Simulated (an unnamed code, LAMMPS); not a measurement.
# Glassy 75SrO-25TiO2 (mol %) (63 atoms): a short ab initio trajectory, part 3 of 3

Wanted: a short trajectory of glassy 75SrO-25TiO2 (mol %) (63 atoms) with its pair distributions.

unnamed code; Kohn-Sham DFT, revPBE, PAW (set soft_2), plane waves.

The cell: 21 Sr, 7 Ti and 35 O. The quench rate of 25 K/ps far exceeds what a furnace or splat quench reaches. The starting topology of bonds comes from the classical model. The Brillouin zone is sampled at Γ only, in a cell whose shortest periodic width is 10 Å.

So far, density (g/cm³): step 4 (structure statistics late in the run) 4.55.

## Step 5: Single point at the last frame (continued)

States in the cell by windows of 1 eV, zero at the Fermi level; the larger projections on atomic orbitals stand beside the total:

| from (eV) | to (eV) | total | O p | Ti d |
| --- | --- | --- | --- | --- |
| -10 | -6 | 0.0 | 0.0 | 0.0 |
| -6 | -5 | 8.7 | 6.4 | 1.5 |
| -5 | -4 | 52.9 | 40.4 | 8.1 |
| -4 | -3 | 52.7 | 44.6 | 4.0 |
| -3 | -2 | 65.6 | 59.8 | 1.1 |
| -2 | -1 | 29.8 | 27.5 | 0.3 |
| -1 | 0 | 0.4 | 0.4 | 0.0 |
| 0 | 1 | 0.2 | 0.0 | 0.1 |
| 1 | 2 | 17.9 | 2.6 | 12.4 |
| 2 | 3 | 30.4 | 4.8 | 19.1 |
| 3 | 4 | 34.8 | 3.9 | 9.1 |

Between -26 and -10 eV lie 196 more states.

The stored curve holds about 406 of the 504 electrons; the rest, give or take the few that broadening carries across the Fermi level, lie in deeper levels below its range.

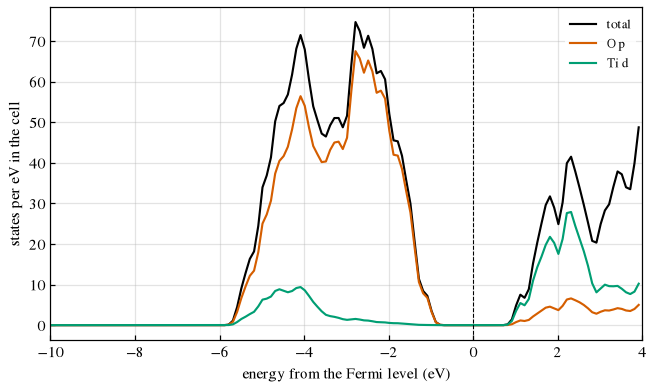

Total and projected density of states, with the broadening of the input.

The levels nearest the highest filled one (over half full), pooled over k-points and spins:

| level less the highest filled one (eV) | occupation |
| --- | --- |
| -0.492 | 2 |
| -0.435 | 2 |
| -0.393 | 2 |
| -0.336 | 2 |
| -0.246 | 2 |
| 0 | 2 |
| 2.23 | 0 |
| 2.52 | 0 |
| 2.61 | 0 |
| 2.73 | 0 |
| 2.80 | 0 |
| 2.84 | 0 |

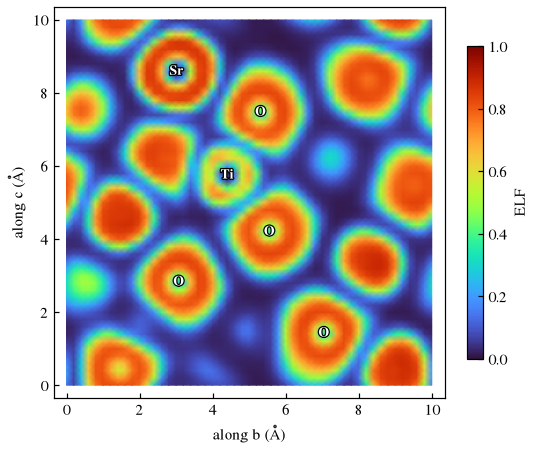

ELF in the bc plane at fractional x = 0.861, with atoms of Sr and Ti and O within 0.2 Å of it. It is the smooth field of the valence electrons, not physical close to the nuclei. The map starts off the cell's origin, so that atoms lie inside it.

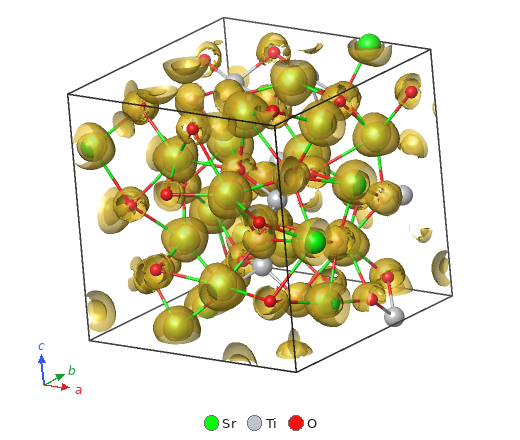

Surface of ELF = 0.82.

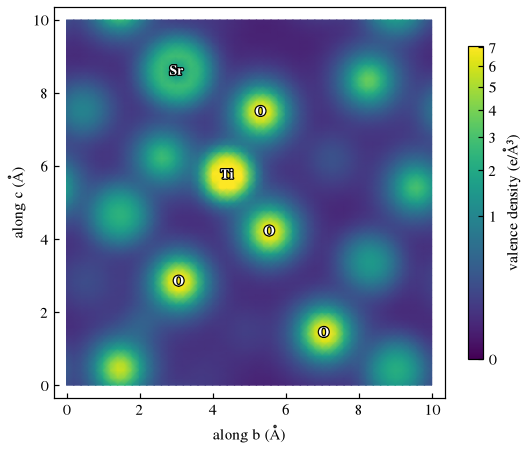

Valence density in the bc plane at fractional x = 0.861, with atoms of Sr and Ti and O within 0.2 Å of it. It is the smooth field of the valence electrons, not physical close to the nuclei. The map starts off the cell's origin, so that atoms lie inside it. The colour scale is stretched toward low values.

The largest share in the top eV of filled states is O p (96 % of the projected weight), and in the lowest eV of empty states Ti d (75 % of the projected weight).

The surroundings of Sr4, which has 9 bonded neighbours where the commonest count for Sr is 8, nearest first, numbered as they follow in the input and with coordinates relative to it.

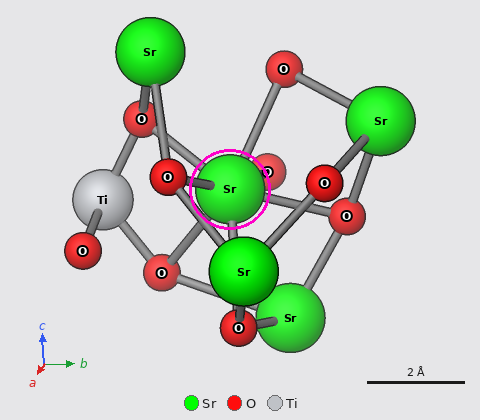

The atoms of the table, within 3.5 Å (arrows a, b, c point along x, y, z); some may hide others; the central atom is ringed.

| atom | x | y | z | distance (Å) | bonds | Fx | Fy | Fz (eV/Å) |
| --- | --- | --- | --- | --- | --- | --- | --- | --- |
| Sr4 | 0.00 | 0.00 | 0.00 | 0.00 | 9 | -0.93 | 0.94 | 0.00 |
| O58 | 1.94 | -0.97 | 0.75 | 2.29 | 5 | 1.32 | 0.45 | 1.22 |
| O29 | -0.70 | 2.30 | -0.79 | 2.53 | 6 | -0.20 | -0.21 | 0.92 |
| O50 | -1.07 | -1.93 | 1.26 | 2.54 | 5 | 0.76 | -0.82 | -1.51 |
| O61 | -1.08 | -1.69 | -2.01 | 2.84 | 6 | -0.88 | 0.25 | 1.75 |
| O37 | -1.63 | 1.01 | 2.13 | 2.87 | 7 | 0.01 | 1.01 | -0.35 |
| O39 | -2.92 | 0.34 | -0.36 | 2.96 | 4 | -0.35 | 0.11 | 0.63 |
| O32 | 1.64 | 0.28 | -2.55 | 3.04 | 6 | -0.05 | -0.68 | -0.73 |
| Sr5 | -0.42 | 1.05 | -2.86 | 3.07 | 6 | -1.78 | -0.25 | 0.56 |
| Ti27 | -1.17 | -2.85 | -0.46 | 3.11 | 5 | 1.09 | -0.10 | 0.48 |
| O34 | 2.02 | 2.30 | 0.58 | 3.11 | 6 | 0.07 | -0.07 | 0.30 |
| Sr15 | 3.10 | 0.68 | -1.00 | 3.33 | 6 | 0.61 | 0.43 | 1.23 |
| O56 | 1.24 | -2.94 | -0.95 | 3.33 | 6 | -0.63 | -0.80 | -0.65 |
| Sr20 | -0.30 | 3.17 | 1.32 | 3.45 | 7 | 0.99 | -0.89 | -0.21 |
| Sr3 | 0.64 | -1.40 | 3.10 | 3.46 | 8 | -0.24 | 0.76 | -0.34 |

The column of bonds counts only the pairs O-Sr within 3.47 Å, O-Ti within 3.01 Å; other neighbours, such as metal atoms beside each other in a compound, aren't counted, and periodic images can show an atom twice.

## Step 6: Results

| Property | Result |
| --- | --- |
| mean temperature, second half | 610.7 K |
| temperature swing, second half | 34.83 K |
| free energy per atom | -1778.3537 eV/atom |
| pressure | 3.82 GPa |
| r.m.s. force component | 0.7321 eV/Å |
| gap (highest filled to lowest empty level) | 2.233 eV |
| wall time of the 2 DFT runs | 30 min |

In words: Over the second half of 327 fs the temperature averages 611 K with swings of 35 K r.m.s. The count of bonds goes from 194 in the first frame to 187 in the last, by one set of cutoffs: 13 pairs passed out of them and 6 came within. The run spans 0.33 ps, too short for its means to be equilibrium values. With the cutoffs above, 46 % of O atoms have 5, 33 % of Sr atoms have 8 and 71 % of Ti atoms have 6 bonded neighbours. The highest filled and lowest empty levels differ by 2.23 eV (at Γ alone); a semilocal functional tends to put such gaps too low. In a disordered cell it changes from sample to sample, and tail or defect levels can set it.

Caveats: The network of bonds at the start is that of the classical potential that made the cell; in DFT 13 of its 194 bonded pairs passed out of the cutoffs and 6 came within them. The pressure of 3.8 GPa is that of one thermal frame at a volume set beforehand, without the kinetic term.

Wall times in the study that this comes from, which may hold more runs than are used here (Sr3TiO5, 63 atoms), on shared hosts:

| program | run | level | k-mesh | cutoff | hardware | wall time |
| --- | --- | --- | --- | --- | --- | --- |
| unnamed code | dynamics of 327 steps | revPBE | 1×1×1 | 420 eV | 4 threads of Arm Neoverse V2 | 29 min |
| unnamed code | SCF and DOS | revPBE | 1×1×1 | 420 eV | 4 threads of Arm Neoverse V2 | 14 s |

[Hosts, paths, dates, database ids (printed as entryN), source tags and the programs' standing remarks are cut or masked in the printed files.]
